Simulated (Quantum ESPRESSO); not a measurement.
# KAgCl2 (invented, started as alpha-NaFeO2): band edges, effective masses and transport

Wanted: the gap, valleys, effective masses and constant-relaxation-time transport of KAgCl2 (invented, started as alpha-NaFeO2).

Main program and level: Quantum ESPRESSO 7.5; DFT PBE, scalar-relativistic, plane waves, GBRV ultrasoft pseudopotentials.

### Step 1. The starting structure

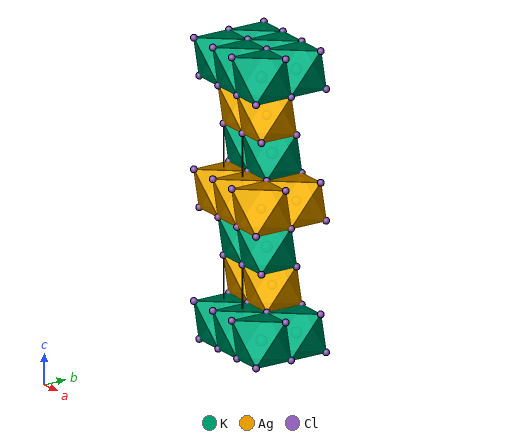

The cell as given, slightly off an axis (potassium teal, silver orange, chlorine purple). 2×1×1 cells are drawn. This picture shows the conventional cell, with its axes. Some periodic images of atoms are drawn too.

Coordinates:

```cif
data_structure
_symmetry_space_group_name_H-M 'R-3m:H'
_symmetry_Int_Tables_number 166
_cell_length_a 4.3487
_cell_length_b 4.3487
_cell_length_c 21.3042
_cell_angle_alpha 90.000
_cell_angle_beta 90.000
_cell_angle_gamma 120.000
_cell_volume 348.91
loop_
_atom_site_label
_atom_site_type_symbol
_atom_site_symmetry_multiplicity
_atom_site_Wyckoff_symbol
_atom_site_fract_x
_atom_site_fract_y
_atom_site_fract_z
_atom_site_occupancy
K1 K 3 a 0.00000 0.00000 0.00000 1
Ag1 Ag 3 b 0.33333 0.66667 0.16667 1
Cl1 Cl 6 c 0.00000 0.00000 0.25000 1
```

### Step 2. A first look on a coarse mesh

A cheap first run: it tells metal from semiconductor and sets the mesh and the occupations of what follows.

Contents of probe.in:

```
&CONTROL
  calculation = 'scf'
  prefix      = 'x'
  outdir      = './tmp'
  pseudo_dir  = './pseudo'
  tprnfor     = .true.
  tstress     = .true.
  verbosity   = 'high'
/
&SYSTEM
  ibrav       = 0
  nat         = 4
  ntyp        = 3
  ecutwfc     = 40.0
  ecutrho     = 240.0
  occupations = 'smearing'
  smearing    = 'gaussian'
  degauss     = 0.01
/
&ELECTRONS
  conv_thr         = 1.0d-07
  mixing_beta      = 0.7
  electron_maxstep = 100
/
ATOMIC_SPECIES
 K      39.0983  K.upf
 Ag    107.8682  Ag.upf
 Cl     35.4500  Cl.upf
CELL_PARAMETERS angstrom
     2.174353028    1.255363306    7.101408000
    -2.174353028    1.255363306    7.101408000
     0.000000000   -2.510726612    7.101408000
ATOMIC_POSITIONS crystal
 K      0.000000000   0.000000000   0.000000000
 Ag     0.500000000   0.500000000   0.500000000
 Cl     0.250000000   0.250000000   0.250000000
 Cl     0.750000000   0.750000000   0.750000000
K_POINTS automatic
 6 6 6 0 0 0
```

Launch:

```
OMP_NUM_THREADS=1 mpirun -n 4 pw.x -nk 4 -in probe.in > probe.out
```

The log of the run:

```text
Program PWSCF v.7.5

     This program is part of the open-source Quantum ESPRESSO suite
     for quantum simulation of materials; please cite
         "P. Giannozzi et al., J. Phys.:Condens. Matter 21 395502 (2009);
         "P. Giannozzi et al., J. Phys.:Condens. Matter 29 465901 (2017);
         "P. Giannozzi et al., J. Chem. Phys. 152 154105 (2020);
     in publications or presentations arising from this work. More details at

     Message from routine setup:
     using ibrav=0 with symmetry is DISCOURAGED, use correct ibrav instead

     G-vector sticks info
     --------------------
     sticks:   dense  smooth     PW     G-vecs:    dense   smooth      PW
     Sum        2151    1423    439                49375    26839    4639

     Using Slab Decomposition

     bravais-lattice index     =            0
     lattice parameter (alat)  =      14.2338  a.u.
     unit-cell volume          =     784.8593 (a.u.)^3
     number of atoms/cell      =            4
     number of atomic types    =            3
     number of electrons       =        42.00
     number of Kohn-Sham states=           25
     kinetic-energy cutoff     =      40.0000  Ry
     charge density cutoff     =     240.0000  Ry
     scf convergence threshold =      1.0E-07
     mixing beta               =       0.7000
     number of iterations used =            8  plain     mixing
     Exchange-correlation=  SLA  PW   PBX  PBC
                           (   1   4   3   4   0   0   0)

     celldm(1)=  14.233758  celldm(2)=   0.000000  celldm(3)=   0.000000
     celldm(4)=   0.000000  celldm(5)=   0.000000  celldm(6)=   0.000000

     crystal axes: (cart. coord. in units of alat)
               a(1) = (   0.288675   0.166667   0.942809 )
               a(2) = (  -0.288675   0.166667   0.942809 )
               a(3) = (   0.000000  -0.333333   0.942809 )

     reciprocal axes: (cart. coord. in units 2 pi/alat)
               b(1) = (  1.732051  1.000000  0.353553 )
               b(2) = ( -1.732051  1.000000  0.353553 )
               b(3) = (  0.000000 -2.000000  0.353553 )

     PseudoPot. # 1 for K  read from file:
     ./pseudo/K.upf
     Pseudo is Ultrasoft + core correction, Zval =  9.0
     Using radial grid of  841 points,  6 beta functions with:
                l(1) =   0
                l(2) =   0
                l(3) =   1
                l(4) =   1
                l(5) =   2
                l(6) =   2
     Q(r) pseudized with  6 coefficients,  rinner =    1.500   1.500   1.500
                                                       1.500   1.500

     PseudoPot. # 2 for Ag read from file:
     ./pseudo/Ag.upf
     Pseudo is Ultrasoft + core correction, Zval = 19.0
     Using radial grid of  887 points,  6 beta functions with:
                l(1) =   0
                l(2) =   0
                l(3) =   1
                l(4) =   1
                l(5) =   2
                l(6) =   2
     Q(r) pseudized with  6 coefficients,  rinner =    1.300   1.300   1.300
                                                       1.300   1.300

     PseudoPot. # 3 for Cl read from file:
     ./pseudo/Cl.upf
     Pseudo is Ultrasoft + core correction, Zval =  7.0
     Using radial grid of  909 points,  6 beta functions with:
                l(1) =   0
                l(2) =   0
                l(3) =   1
                l(4) =   1
                l(5) =   2
                l(6) =   2
     Q(r) pseudized with  8 coefficients,  rinner =    1.300   1.300   1.300
                                                       1.300   1.300

     atomic species   valence    mass     pseudopotential
     K                 9.00    39.09830     K ( 1.00)
     Ag               19.00   107.86820     Ag( 1.00)
     Cl                7.00    35.45000     Cl( 1.00)

     12 Sym. Ops., with inversion, found

                                    s                        frac. trans.

      isym =  1     identity

 cryst.   s( 1) = (     1          0          0      )
                  (     0          1          0      )
                  (     0          0          1      )

 cart.    s( 1) = (  1.0000000 -0.0000000 -0.0000000 )
                  ( -0.0000000  1.0000000  0.0000000 )
                  (  0.0000000  0.0000000  1.0000000 )

      isym =  2     180 deg rotation - cart. axis [1,0,0]

 cryst.   s( 2) = (     0         -1          0      )
                  (    -1          0          0      )
                  (     0          0         -1      )

 cart.    s( 2) = (  1.0000000  0.0000000  0.0000000 )
                  (  0.0000000 -1.0000000 -0.0000000 )
                  (  0.0000000 -0.0000000 -1.0000000 )

      isym =  3     120 deg rotation - cryst. axis [0,0,1]

 cryst.   s( 3) = (     0          1          0      )
                  (     0          0          1      )
                  (     1          0          0      )

 cart.    s( 3) = ( -0.5000000 -0.8660254 -0.0000000 )
                  (  0.8660254 -0.5000000  0.0000000 )
                  (  0.0000000 -0.0000000  1.0000000 )

      isym =  4     120 deg rotation - cryst. axis [0,0,-1]

 cryst.   s( 4) = (     0          0          1      )
                  (     1          0          0      )
                  (     0          1          0      )

 cart.    s( 4) = ( -0.5000000  0.8660254 -0.0000000 )
                  ( -0.8660254 -0.5000000  0.0000000 )
                  ( -0.0000000  0.0000000  1.0000000 )

      isym =  5     180 deg rotation - cryst. axis [0,1,0]

 cryst.   s( 5) = (    -1          0          0      )
[...]
cart.    s( 5) = ( -0.5000000 -0.8660254  0.0000000 )
[...]
isym =  6     180 deg rotation - cryst. axis [1,1,0]

 cryst.   s( 6) = (     0          0         -1      )
[...]
cart.    s( 6) = ( -0.5000000  0.8660254  0.0000000 )
[...]
isym =  7     inversion

 cryst.   s( 7) = (    -1          0          0      )
[...]
cart.    s( 7) = ( -1.0000000  0.0000000  0.0000000 )
[...]
isym =  8     inv. 180 deg rotation - cart. axis [1,0,0]

 cryst.   s( 8) = (     0          1          0      )
[...]
cart.    s( 8) = ( -1.0000000 -0.0000000 -0.0000000 )
[...]
isym =  9     inv. 120 deg rotation - cryst. axis [0,0,1]

 cryst.   s( 9) = (     0         -1          0      )
[...]
cart.    s( 9) = (  0.5000000  0.8660254  0.0000000 )
[...]
isym = 10     inv. 120 deg rotation - cryst. axis [0,0,-1]

[...]
k = 0.0000 0.6667 0.0589 (  3350 PWs)   bands (ev):

[...]
k =-0.2887-0.1667 0.2946 (  3358 PWs)   bands (ev):

[...]
k =-0.2887 1.5000 0.0000 (  3341 PWs)   bands (ev):

[...]
k =-0.2887 1.1667 0.0589 (  3356 PWs)   bands (ev):

[...]
k =-0.2887 0.8333 0.1179 (  3342 PWs)   bands (ev):

[...]
k = 1.1547 0.6667-0.2946 (  3346 PWs)   bands (ev):

[...]
k = 1.1547 0.3333-0.2357 (  3364 PWs)   bands (ev):

[...]
k = 1.1547-0.0000-0.1768 (  3352 PWs)   bands (ev):

[...]
occupation numbers
[...]
k = 0.8660 0.5000-0.1768 (  3363 PWs)   bands (ev):

[...]
occupation numbers
[...]
k = 0.0000 0.0000 0.3536 (  3357 PWs)   bands (ev):

[...]
occupation numbers
[...]
k = 0.0000 1.6667 0.0589 (  3343 PWs)   bands (ev):

[...]
occupation numbers
[...]
k = 0.0000 1.3333 0.1179 (  3354 PWs)   bands (ev):

[...]
10.2561

     occupation numbers
[...]
0.0000

          k = 1.4434 0.8333-0.2357 (  3347 PWs)   bands (ev):

[...]
10.4372

     occupation numbers
[...]
0.0000

          k = 1.4434 0.5000-0.1768 (  3346 PWs)   bands (ev):

[...]
10.2646

     occupation numbers
[...]
1.0000   1.0000   1.0000   1.0000   1.0000   1.0000   1.0000   1.0000
     1.0000   1.0000   1.0000   1.0000   1.0000   0.0000   0.0000   0.0000
     0.0000

          k =-0.0000 0.0000-0.5303 (  3334 PWs)   bands (ev):

   -86.0892 -49.6146 -49.6048 -49.6048 -24.9969 -10.3995 -10.2149  -8.4676
    -8.4676  -8.3049   0.6368   0.8336   0.8336   1.3034   1.4855   1.4855
     1.6768   1.7352   1.7352   2.6547   2.6547   5.9708   7.9168  10.2692
    10.9293

     occupation numbers
     1.0000   1.0000   1.0000   1.0000   1.0000   1.0000   1.0000   1.0000
     1.0000   1.0000   1.0000   1.0000   1.0000   1.0000   1.0000   1.0000
     1.0000   1.0000   1.0000   1.0000   1.0000   0.0000   0.0000   0.0000
     0.0000

     the Fermi energy is     3.5520 ev

!    total energy              =    -419.51910909 Ry
     estimated scf accuracy    <       0.00000006 Ry
     smearing contrib. (-TS)   =      -0.00000000 Ry
     internal energy E=F+TS    =    -419.51910909 Ry

     The total energy is F=E-TS. E is the sum of the following terms:
     one-electron contribution =    -271.13465058 Ry
     hartree contribution      =     146.16928635 Ry
     xc contribution           =     -56.97157071 Ry
     ewald contribution        =    -237.58217416 Ry

     convergence has been achieved in   9 iterations

     negative rho (up, down):  2.913E-02 0.000E+00

     Forces acting on atoms (cartesian axes, Ry/au):

     atom    1 type  1   force =     0.00000000   -0.00000000    0.00000000
     atom    2 type  2   force =    -0.00000000   -0.00000000    0.00000000
     atom    3 type  3   force =    -0.00000000    0.00000000   -0.02698067
     atom    4 type  3   force =    -0.00000000   -0.00000000    0.02698067
     The non-local contrib.  to forces
     atom    1 type  1   force =    -0.00000000    0.00000000   -0.00000000
     atom    2 type  2   force =     0.00000000    0.00000000    0.00000000
     atom    3 type  3   force =     0.00000000   -0.00000000   -0.07537776
     atom    4 type  3   force =     0.00000000    0.00000000    0.07537776
     The ionic contribution  to forces
     atom    1 type  1   force =     0.00000000   -0.00000000   -0.00000000
     atom    2 type  2   force =    -0.00000000   -0.00000000    0.00000000
     atom    3 type  3   force =    -0.00000000   -0.00000000    5.56474377
     atom    4 type  3   force =    -0.00000000    0.00000000   -5.56474377
     The local contribution  to forces
     atom    1 type  1   force =     0.00000000    0.00000000   -0.00000000
     atom    2 type  2   force =     0.00000000    0.00000000    0.00000000
     atom    3 type  3   force =     0.00000000    0.00000000   -5.51959470
     atom    4 type  3   force =    -0.00000000   -0.00000000    5.51959470
     The core correction contribution to forces
[...]
The Hubbard contrib.    to forces
     atom    1 type  1   force =     0.00000000    0.00000000    0.00000000
     atom    2 type  2   force =     0.00000000    0.00000000    0.00000000
     atom    3 type  3   force =     0.00000000    0.00000000    0.00000000
     atom    4 type  3   force =     0.00000000    0.00000000    0.00000000
     The SCF correction term to forces
     atom    1 type  1   force =     0.00000000   -0.00000000   -0.00000000
     atom    2 type  2   force =     0.00000000    0.00000000   -0.00000000
     atom    3 type  3   force =    -0.00000000   -0.00000000    0.00029304
     atom    4 type  3   force =     0.00000000    0.00000000   -0.00029304

     Total force =     0.038156     Total SCF correction =     0.000414

     Computing stress (Cartesian axis) and pressure

     negative rho (up, down):  2.913E-02 0.000E+00
          total   stress  (Ry/bohr**3)                   (kbar)     P=      -22.03
  -0.00013941  -0.00000000  -0.00000000          -20.51       -0.00       -0.00
  -0.00000000  -0.00013941   0.00000000           -0.00      -20.51        0.00
  -0.00000000  -0.00000000  -0.00017051           -0.00       -0.00      -25.08

     kinetic stress (kbar)  13496.08     -0.00      0.00
                                0.00  13496.08      0.00
                                0.00      0.00  13494.28

     local   stress (kbar) -12293.27     -0.00      0.00
                               -0.00 -12293.27      0.00
                                0.00      0.00  -4018.53

     nonloc. stress (kbar)   4841.47     -0.00     -0.00
                               -0.00   4841.47      0.00
                               -0.00      0.00   4838.80

     hartree stress (kbar)  10489.08      0.00     -0.00
                                0.00  10489.08     -0.00
                               -0.00     -0.00   6418.14

     exc-cor stress (kbar)  -1421.70      0.00      0.00
                                0.00  -1421.70      0.00
                                0.00      0.00  -1421.61

     corecor stress (kbar)  -1690.27     -0.00     -0.00
                               -0.00  -1690.27      0.00
                               -0.00      0.00  -1690.27

     ewald   stress (kbar) -13441.90      0.00     -0.00
                                0.00 -13441.90     -0.00
                               -0.00     -0.00 -17645.90

     hubbard stress (kbar)      0.00      0.00      0.00
                                0.00      0.00      0.00
                                0.00      0.00      0.00

     DFT-D   stress (kbar)      0.00      0.00      0.00
[...]
XDM     stress (kbar)      0.00      0.00      0.00
[...]
dft-nl  stress (kbar)      0.00      0.00      0.00
                                0.00      0.00      0.00
                                0.00      0.00      0.00

     TS-vdW  stress (kbar)      0.00      0.00      0.00
                                0.00      0.00      0.00
                                0.00      0.00      0.00

     MDB     stress (kbar)      0.00      0.00      0.00
                                0.00      0.00      0.00
                                0.00      0.00      0.00

     3D-RISM stress (kbar)      0.00      0.00      0.00
                                0.00      0.00      0.00
                                0.00      0.00      0.00

     Writing all to output data dir ./tmp/x.save/ :
     XML data file, charge density, pseudopotentials, collected wavefunctions

   JOB DONE.
```

Elapsed: 25 s, on 4 MPI ranks of Intel Xeon Platinum 8559C (Emerald Rapids), shared host; peak memory 0.15 GiB; 97 s of CPU time.

Numbers from this step:

- free energy: -5707.8483 eV
- energy per atom: -1426.9621 eV
- volume per atom: 29.08 Å³
- pressure: -2.203 GPa
- gap on the ground-state mesh: 2.583 eV

Force by atom:

```csv
atom,x (eV/Å),y (eV/Å),z (eV/Å),size
K1,0.000,0.000,0.000,0.000
Ag2,0.000,0.000,0.000,0.000
Cl3,0.000,0.000,-0.694,0.694
Cl4,0.000,0.000,0.694,0.694
```

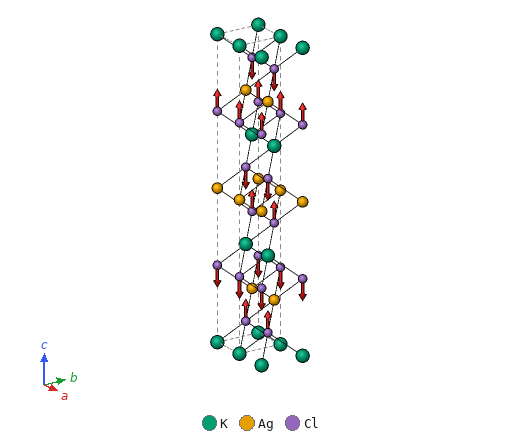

Force as arrows, the longest 0.694 eV/Å. Bonds to atoms that aren't drawn are left out. 2×1×1 conventional cells are drawn. Some periodic images of atoms are drawn too.

The cell starts stretched (-2.2 GPa), and the mesh shows a gap of 2.58 eV.

[end of part 1 of 6]

[Launcher and loader lines and one remark on files are left out of these logs.]

[Logs are printed without paths, hosts, clocks, repeated set-up lines and the standing remarks that a program may print on its own settings, such as how far it seeks lower states.]

[Hosts, paths, dates, database ids (printed as entryN), source tags and the programs' standing remarks are cut or masked in the printed files.]
